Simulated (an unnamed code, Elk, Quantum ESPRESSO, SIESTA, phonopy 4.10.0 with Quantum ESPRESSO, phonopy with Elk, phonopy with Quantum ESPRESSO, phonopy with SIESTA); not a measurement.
## KBe (Pm-3m): zone-centre modes from displaced atoms

Aim: the zone-centre modes of KBe (Pm-3m) from the forces on displaced atoms, in more than one program.

Program: Quantum ESPRESSO 7.5. Level of theory: DFT PBE, scalar-relativistic, plane waves, JTH PAW pseudopotentials (first level). Results are calculated unless marked as measured.

The structure was built from a prototype and need not be the compound's stable phase.

## (1) Starting point

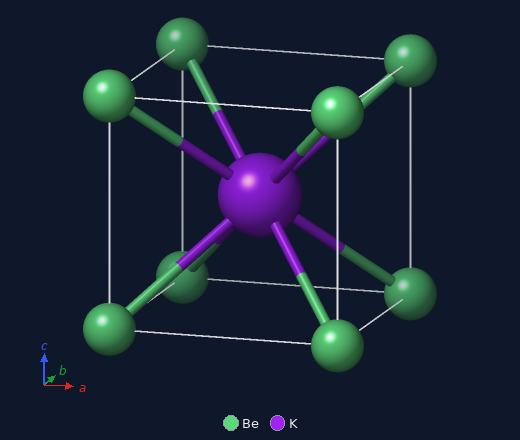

Start, viewed slightly off an axis; beryllium green, potassium purple. Some periodic images of atoms are drawn too.

## (2) A first look

A cheap run with smearing and empty bands tells whether the crystal has a gap, which sets the smearing width and the k meshes later on.

This step: DFT PBE, scalar-relativistic, plane waves, PAW; PAW set soft_1 (unnamed code).

File input.yaml:

```yaml
crystal:
  lattice:
    - [4.23582358, 0.0, 0.0]
    - [0.0, 4.23582358, 0.0]
    - [0.0, 0.0, 4.23582358]
  atoms:
    - { symbol: Be, position: [0.0, 0.0, 0.0] }
    - { symbol: K, position: [0.5, 0.5, 0.5] }
kpoints:
  mp_grid: { grid: [4, 4, 4] }
hamiltonian:
  xc: pbe
  pseudopotentials: { kind: paw, paw: { folder: soft_1 } }
scf:
  occupations: { method: gaussian, width: 0.1 }
output:
  forces: true
  stress: true
  eigenvalues: true
```

On the command line:

```sh
> dft run input.yaml --threads 2 --pin off --max-ram 5120MiB --backend cpu --events-out ev --progress --plain --runs-dir out
```

Numbers of over 12 decimals in the logs are rounded to 6 here.

The program printed:

```text
Engine: dft, x86_64-unknown-linux-gnu
Pseudopotentials: kind: paw
Pseudopotential: Be, paw, valence charge 2, recommended cutoff 420 eV (normal), soft_1/Be.paw
Pseudopotential: K, paw, valence charge 9, recommended cutoff 420 eV (normal), soft_1/K.paw
Functional definition: PBE
  parameter kappa = 0.804
  parameter beta = 0.066725
  exchange = pbe_x(kappa = kappa, mu = beta*pi^2/3)
  correlation = pbe_c(beta = beta)
Crystal: 2 atoms, lattice volume = 76.000 Å³
Basis set: ecut = 420 eV, 1503 PW (Γ), exchange–correlation on 60×60×60 points (8 copies of the dense FFT grid, shifted against one another)
Bands: 10, of which v1, the nominal top of the filled ones, is band 6 counted from 1 (5 counted from 0)
Symmetry: 48 space group operations
Space group: Pm-3m (ITA 221), of the structure as read, at distance tolerance 4.2e-5 Å
k-points: 10 of 64
Non-local potential: Be, projectors of the file, l = 0: 2, l = 1: 2, l = 2: 1
[...]
E_smearing   = -0.013076  (= −TS)
  E_closure    = 0.000000  (closes the sum)
  Σ components = -1628.178080   (vs F -1628.178080, Δ=0.00e0)
--- Forces (eV/Å), atoms counted from 1 ---
  atom   1  Be    -0.00000000     0.00000000     0.00000000
  atom   2  K      0.00000000    -0.00000000    -0.00000000
  max |Σ_I F_I| component: 2.10e-29 eV/Å
--- Stress (GPa, compression-positive) ---
       -1.472891       0.000000       0.000000
        0.000000      -1.472891       0.000000
        0.000000       0.000000      -1.472891
  P = ⅓ Tr σ = -1.4729 GPa (-14.729 kbar)
--- Band table (eV; the first three rows and the last of 10) ---
  k-point 0: bands = ["-28.9525", "-12.4056", "-12.4056", "-12.4056", "-1.9275", "4.6270", "4.6270", "4.6270", "5.5086", "5.5086"]
  k-point 1: bands = ["-28.9497", "-12.4618", "-12.4004", "-12.4004", "-1.4559", "2.5431", "4.6189", "4.6189", "5.9000", "7.0405"]
  k-point 2: bands = ["-28.9470", "-12.5170", "-12.3951", "-12.3951", "-0.6080", "0.9644", "4.6017", "4.6017", "6.5294", "8.6724"]
  k-point 9: bands = ["-28.9364", "-12.4835", "-12.4835", "-12.4835", "1.2171", "2.3435", "2.3435", "2.3435", "6.7057", "6.7057"]
[key lines of the parts left out:]
SCF converged after 5 iterations
Free energy (F): -1628.178080 eV
Fermi energy:    2.228854 eV
```

Wall time 0.3 s (2 threads of AMD EPYC 9R14 (Zen 4), shared host); peak memory 0.4 GiB.

Numbers from this step:

| Property | Result |
| --- | --- |
| pressure | -1.473 GPa |
| volume per atom | 38.00 Å³ |
| gap on the k-mesh | 0 eV |

No gap opens on this mesh, so smearing is kept; the start stands at -1.5 GPa.

## (3) Relaxing the cell, Quantum ESPRESSO PBE

A level has its own equilibrium cell, which is sought here; levels that aren't relaxed below take the first one's cell. Plane waves with JTH PAW potentials: the basis doesn't move with the atoms and converges with the cutoff.

This step: DFT PBE, scalar-relativistic, plane waves, JTH PAW pseudopotentials (Quantum ESPRESSO 7.5).

File relax.py:

```python
import os
import numpy as np
from ase.io import read, write
from ase.calculators.espresso import Espresso, EspressoProfile
from ase.constraints import FixSymmetry
from ase.optimize import BFGS
from ase.filters import FrechetCellFilter

def calculator(label):
    return Espresso(profile=EspressoProfile(command='mpirun -n 2 pw.x -nk 2', pseudo_dir=os.path.abspath('pseudo')), directory=label,
                    pseudopotentials={'Be': 'Be.upf', 'K': 'K.upf'}, kpts=(10, 10, 10),
                    input_data=dict(ecutwfc=68.0, ecutrho=340.0, occupations='smearing', smearing='fd', degauss=0.00735, conv_thr=1e-10,
                                    mixing_beta=0.7, electron_maxstep=200, tprnfor=True, tstress=True))

atoms = read('POSCAR')
atoms.set_constraint(FixSymmetry(atoms, symprec=1e-3))
atoms.calc = calculator('relax')
opt = BFGS(FrechetCellFilter(atoms), trajectory='relax.traj')
if not opt.run(fmax=0.002, steps=80):
    raise RuntimeError('relaxation not converged')
print('cell', atoms.cell.cellpar().round(4), 'volume per atom', round(atoms.get_volume() / len(atoms), 4))
```

File POSCAR:

```
Be K 
 1.0000000000000000
     4.2358235799999999    0.0000000000000000    0.0000000000000000
     0.0000000000000000    4.2358235799999999    0.0000000000000000
     0.0000000000000000    0.0000000000000000    4.2358235799999999
 Be  K  
   1   1
Direct
  0.0000000000000000  0.0000000000000000  0.0000000000000000
  0.5000000000000000  0.5000000000000000  0.5000000000000000
```

On the command line:

```sh
> python relax.py
```

The program printed:

```text
[clock times left out]
Step          Energy          fmax
BFGS:    0    -1937.113601        0.304415
BFGS:    1    -1937.117456        0.294255
BFGS:    2    -1937.159943        0.084451
BFGS:    3    -1937.163307        0.008979
BFGS:    4    -1937.163329        0.000358
cell [ 4.0194  4.0194  4.0194 90.     90.     90.    ] volume per atom 32.4667
```

Relaxation path:

```
step  energy less that of the first step (eV)  volume (Å³)
   1                                   0.0000        76.00
   2                                  -0.0039        75.51
   3                                  -0.0463        62.51
   4                                  -0.0497        65.20
   5                                  -0.0497        64.93
```

```
conventional cell, symmetrised  before  after   change
                         a (Å)   4.236  4.019   -5.1 %
                         b (Å)   4.236  4.019   -5.1 %
                         c (Å)   4.236  4.019   -5.1 %
              volume (Å³/atom)   38.00  32.47  -14.6 %
```

The relaxed structure:

```cif
data_structure
_symmetry_space_group_name_H-M 'P 1'
_symmetry_Int_Tables_number 1
_cell_length_a 4.0194
_cell_length_b 4.0194
_cell_length_c 4.0194
_cell_angle_alpha 90.000
_cell_angle_beta 90.000
_cell_angle_gamma 90.000
_cell_volume 64.93
loop_
_atom_site_label
_atom_site_type_symbol
_atom_site_fract_x
_atom_site_fract_y
_atom_site_fract_z
_atom_site_occupancy
Be1 Be 0.00000 0.00000 0.00000 1
K2 K 0.50000 0.50000 0.50000 1
```

Worked out from the results:

```yaml
volume_per_atom: 32.47 Å³
```

The cutoff is raised for this step, since the stress converges more slowly than the forces and a low one would shrink the cell.

## (4) Displaced cells, Quantum ESPRESSO PBE (own cell)

At the zone centre all cells move alike, so single atoms of the unit cell are moved, by 0.01 Å along the few directions that symmetry leaves unlike.

File forces.py:

```python
import os
import numpy as np
from ase.io import read, write
from ase.calculators.espresso import Espresso, EspressoProfile
from glob import glob

def calculator(label):
    return Espresso(profile=EspressoProfile(command='mpirun -n 2 pw.x -nk 2', pseudo_dir=os.path.abspath('pseudo')), directory=label,
                    pseudopotentials={'Be': 'Be.upf', 'K': 'K.upf'}, kpts=(10, 10, 10),
                    input_data=dict(ecutwfc=50.0, ecutrho=250.0, occupations='smearing', smearing='fd', degauss=0.00735, conv_thr=1e-10,
                                    mixing_beta=0.7, electron_maxstep=200, tprnfor=True, tstress=False))

forces = []
for name in sorted(glob('POSCAR-*')):
    atoms = read(name, format='vasp')
    atoms.calc = calculator(name.replace('POSCAR', 'disp'))
    forces.append(atoms.get_forces())
    print(name, 'energy', round(atoms.get_potential_energy(), 6), 'eV  largest force', round(float(abs(forces[-1]).max()), 5), 'eV/A', flush=True)
np.save('forces.npy', np.array(forces))
```

File POSCAR:

```
Be K 
 1.0000000000000000
     4.0193533999999982    0.0000000000000000    0.0000000000000000
     0.0000000000000000    4.0193533999999982    0.0000000000000000
     0.0000000000000000    0.0000000000000000    4.0193533999999982
 Be  K  
   1   1
Direct
  0.0000000000000000  0.0000000000000000  0.0000000000000000
  0.5000000000000000  0.5000000000000000  0.5000000000000000
```

File displace.py:

```python
import phonopy
from phonopy.interface.calculator import read_crystal_structure, write_supercells_with_displacements

cell, info = read_crystal_structure('POSCAR', interface_mode='vasp')
ph = phonopy.Phonopy(cell, supercell_matrix=[1, 1, 1], primitive_matrix='P')
ph.generate_displacements(distance=0.01)
write_supercells_with_displacements('vasp', ph.supercell, ph.supercells_with_displacements)
ph.save('phonopy_disp.yaml')
print(len(ph.supercells_with_displacements), 'displaced supercells of', len(ph.supercell), 'atoms')
```

On the command line:

```sh
> python displace.py
> python forces.py
```

The program printed:

```text
POSCAR-001 energy -1937.150853 eV  largest force 0.00103 eV/A
POSCAR-002 energy -1937.150747 eV  largest force 0.01121 eV/A
```

The largest force components lie between 0.0010 and 0.011 eV/Å; forces this small want a tight SCF. Moving one of two atoms equals moving the other the opposite way, so to first order the two forces should match; they don't, which points to a grid ripple or an electronic state that jumps, and the modes from them can't be trusted.

## (5) Force constants by phonopy, Quantum ESPRESSO PBE (own cell)

Forces over shifts give the constants, symmetry fills in the rest, and the drift of the forces is removed so that the acoustic modes vanish at Γ.

File phonons.py:

```python
import numpy as np
import phonopy

ph = phonopy.load('phonopy_disp.yaml', produce_fc=False, is_nac=False)
f = np.load('forces.npy')
ph.forces = f - f.mean(axis=1, keepdims=True)
ph.produce_force_constants()
ph.symmetrize_force_constants()
ph.run_qpoints([[0, 0, 0]])
print('THz', np.round(ph.qpoints.frequencies[0], 3))
ph.set_irreps([0, 0, 0], degeneracy_tolerance=0.05)
ph.show_irreps()
```

On the command line:

```sh
> python phonons.py
```

The program printed:

```text
THz [-0.     0.     0.     4.519  4.519  4.519]

-------------------------------
  Irreducible representations
-------------------------------
q-point: [0. 0. 0.]
Point group: m-3m
Point group at q-point: m-3m

Original rotation matrices:

     1         2         3         4         5         6
 --------  --------  --------  --------  --------  --------
  1  0  0  -1  0  0   0 -1  0   0  1  0  -1  0  0   1  0  0
  0  1  0   0 -1  0   1  0  0  -1  0  0   0 -1  0   0  1  0
  0  0  1   0  0 -1   0  0  1   0  0 -1   0  0  1   0  0 -1

     7         8         9        10        11        12
 --------  --------  --------  --------  --------  --------
  0  1  0   0 -1  0   1  0  0  -1  0  0   0 -1  0   0  1  0
 -1  0  0   1  0  0   0 -1  0   0  1  0  -1  0  0   1  0  0
  0  0  1   0  0 -1   0  0 -1   0  0  1   0  0 -1   0  0  1

    13        14        15        16        17        18
 --------  --------  --------  --------  --------  --------
 -1  0  0   1  0  0   0  1  0   0 -1  0   0  0  1   0  0 -1
  0  1  0   0 -1  0   1  0  0  -1  0  0   1  0  0  -1  0  0
  0  0 -1   0  0  1   0  0 -1   0  0  1   0  1  0   0 -1  0

    19        20        21        22        23        24
 --------  --------  --------  --------  --------  --------
  0  0  1   0  0 -1   0  0  1   0  0 -1   0  0  1   0  0 -1
  0 -1  0   0  1  0  -1  0  0   1  0  0   0  1  0   0 -1  0
  1  0  0  -1  0  0   0 -1  0   0  1  0  -1  0  0   1  0  0

    25        26        27        28        29        30
 --------  --------  --------  --------  --------  --------
  0  0 -1   0  0  1   0  0 -1   0  0  1   0  0 -1   0  0  1
  1  0  0  -1  0  0   0 -1  0   0  1  0  -1  0  0   1  0  0
  0 -1  0   0  1  0  -1  0  0   1  0  0   0  1  0   0 -1  0

    31        32        33        34        35        36
 --------  --------  --------  --------  --------  --------
  0  0 -1   0  0  1   0  1  0   0 -1  0   1  0  0  -1  0  0
[...]
37        38        39        40        41        42
 --------  --------  --------  --------  --------  --------
[...]
43        44        45        46        47        48
 --------  --------  --------  --------  --------  --------
[...]
Transformation matrix:

 1.000  0.000  0.000
 0.000  1.000  0.000
 0.000  0.000  1.000

Rotation matrices after transformation matrix:

     E         i        C4        S4       C4^2       sgh
 --------  --------  --------  --------  --------  --------
[...]
C4        S4       C4^2       sgh       C2        sgd
 --------  --------  --------  --------  --------  --------
[...]
C4^2       sgh       C2        sgd       C3        S6
 --------  --------  --------  --------  --------  --------
[...]
C2        sgd       C3        S6        C4        S4
 --------  --------  --------  --------  --------  --------
[...]
C3        S6        C2        sgd       C3        S6
 --------  --------  --------  --------  --------  --------
[...]
C4        S4        C3        S6        C4        S4
 --------  --------  --------  --------  --------  --------
[...]
0  1  0   0 -1  0   0  0  1   0  0 -1   0  0  1   0  0 -1
  1  0  0  -1  0  0   1  0  0  -1  0  0   0 -1  0   0  1  0

    C3        S6        C2        sgd       C3        S6
 --------  --------  --------  --------  --------  --------
  0 -1  0   0  1  0  -1  0  0   1  0  0   0 -1  0   0  1  0
  0  0  1   0  0 -1   0  0  1   0  0 -1   0  0 -1   0  0  1
 -1  0  0   1  0  0   0  1  0   0 -1  0   1  0  0  -1  0  0

    C2        sgd       C3        S6        C4        S4
 --------  --------  --------  --------  --------  --------
 -1  0  0   1  0  0   0  1  0   0 -1  0   1  0  0  -1  0  0
  0  0 -1   0  0  1   0  0 -1   0  0  1   0  0 -1   0  0  1
  0 -1  0   0  1  0  -1  0  0   1  0  0   0  1  0   0 -1  0

Character table:

  1 (   0.000): T1u
    ( 3,   0.0) ( 3, 180.0) ( 1,   0.0) ( 1, 180.0) ( 1, 180.0) ( 1,   0.0)
    ( 1,   0.0) ( 1, 180.0) ( 1, 180.0) ( 1,   0.0) ( 1, 180.0) ( 1,   0.0)
    ( 1, 180.0) ( 1,   0.0) ( 1, 180.0) ( 1,   0.0) ( 0,   0.0) ( 0,   0.0)
    ( 1, 180.0) ( 1,   0.0) ( 0,   0.0) ( 0,   0.0) ( 1,   0.0) ( 1, 180.0)
    ( 0,   0.0) ( 0,   0.0) ( 1, 180.0) ( 1,   0.0) ( 0,   0.0) ( 0,   0.0)
    ( 1,   0.0) ( 1, 180.0) ( 0,   0.0) ( 0,   0.0) ( 1,   0.0) ( 1, 180.0)
    ( 0,   0.0) ( 0,   0.0) ( 1, 180.0) ( 1,   0.0) ( 0,   0.0) ( 0,   0.0)
    ( 1, 180.0) ( 1,   0.0) ( 0,   0.0) ( 0,   0.0) ( 1,   0.0) ( 1, 180.0)

  4 (   4.519): T1u
    ( 3,   0.0) ( 3, 180.0) ( 1,   0.0) ( 1, 180.0) ( 1, 180.0) ( 1,   0.0)
    ( 1,   0.0) ( 1, 180.0) ( 1, 180.0) ( 1,   0.0) ( 1, 180.0) ( 1,   0.0)
    ( 1, 180.0) ( 1,   0.0) ( 1, 180.0) ( 1,   0.0) ( 0,   0.0) ( 0,   0.0)
    ( 1, 180.0) ( 1,   0.0) ( 0,   0.0) ( 0,   0.0) ( 1,   0.0) ( 1, 180.0)
    ( 0,   0.0) ( 0,   0.0) ( 1, 180.0) ( 1,   0.0) ( 0,   0.0) ( 0,   0.0)
    ( 1,   0.0) ( 1, 180.0) ( 0,   0.0) ( 0,   0.0) ( 1,   0.0) ( 1, 180.0)
    ( 0,   0.0) ( 0,   0.0) ( 1, 180.0) ( 1,   0.0) ( 0,   0.0) ( 0,   0.0)
    ( 1, 180.0) ( 1,   0.0) ( 0,   0.0) ( 0,   0.0) ( 1,   0.0) ( 1, 180.0)
```

Worked out from the results:

- highest optical zone-centre mode (no LO-TO term): 150.7 cm⁻¹
- lowest optical zone-centre mode: 150.7 cm⁻¹

No LO-TO term; unit eigenvectors of the mass-weighted matrix. The modes at Γ (shares of kinetic energy by element, %):

```
mode  frequency (cm⁻¹)  symmetry  Be %  K %
   1               0.0       T1u    19   81
   2               0.0       T1u    19   81
   3               0.0       T1u    19   81
   4             150.7       T1u    81   19
   5             150.7       T1u    81   19
   6             150.7       T1u    81   19
```

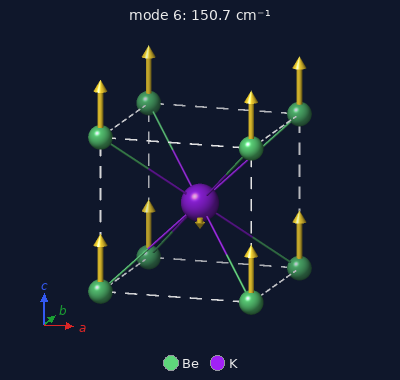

Displacement patterns of mode 6 at Γ; arrows are exaggerated. Some periodic images of atoms are drawn too.

The lowest optical mode at Γ lies at 151 cm⁻¹.

## (6) Forces on displaced atoms, Elk PBE

An all-electron basis needs no pseudopotential; its forces carry a basis error. Each shift is made both ways, which removes forces left at rest.

This step: DFT PBE, all-electron LAPW, scalar-relativistic valence (Elk 11.2.3 (patched)).

File forces.py:

```python
import os
import numpy as np
from ase.io import read, write
from ase.calculators.elk import ELK, ElkProfile
from glob import glob

def calculator(label):
    return ELK(profile=ElkProfile(command='elk', sppath=os.path.abspath('species') + '/'), directory=label, tasks=[0], xctype=20, ngridk=np.array((10, 10, 10)),
               rgkmax=8.0, gmaxvr=14.0, lmaxo=8, lmaxapw=10, stype=3, swidth=0.00367, epspot=1e-8, epsengy=1e-6, maxscl=200, mixtype=3, nempty=6)

forces = []
for name in sorted(glob('POSCAR-*')):
    atoms = read(name, format='vasp')
    atoms.calc = calculator(name.replace('POSCAR', 'disp'))
    forces.append(atoms.get_forces())
    print(name, 'energy', round(atoms.get_potential_energy(), 6), 'eV  largest force', round(float(abs(forces[-1]).max()), 5), 'eV/A', flush=True)
np.save('forces.npy', np.array(forces))
```

POSCAR is that of step 4.

Edit displace.py of step 4 so:

```diff
@@ -5,3 +5,3 @@
 ph = phonopy.Phonopy(cell, supercell_matrix=[1, 1, 1], primitive_matrix='P')
-ph.generate_displacements(distance=0.01)
+ph.generate_displacements(distance=0.03, is_plusminus=True)
 write_supercells_with_displacements('vasp', ph.supercell, ph.supercells_with_displacements)
```

On the command line:

```sh
> python displace.py
> OMP_NUM_THREADS=2 python forces.py
```

The program printed:

```text
POSCAR-001 energy -16784.240959 eV  largest force 0.03439 eV/A
POSCAR-002 energy -16784.240959 eV  largest force 0.03436 eV/A
POSCAR-003 energy -16784.240959 eV  largest force 0.03436 eV/A
POSCAR-004 energy -16784.240959 eV  largest force 0.03439 eV/A
```

Worked out from the results:

- net force left over, by displaced cell: 0, 0, 0, 0 eV/Å

The largest force component is 0.034 eV/Å.

(Part 1 of 2 ends here.)

[Host names and launcher messages were left out of these logs when they were recorded.]

[Logs are printed without paths, hosts, clocks, repeated set-up lines and the standing remarks that a program may print on its own settings, such as how far it seeks lower states.]

[Hosts, paths, dates, database ids (printed as entryN), source tags and the programs' standing remarks are cut or masked in the printed files.]
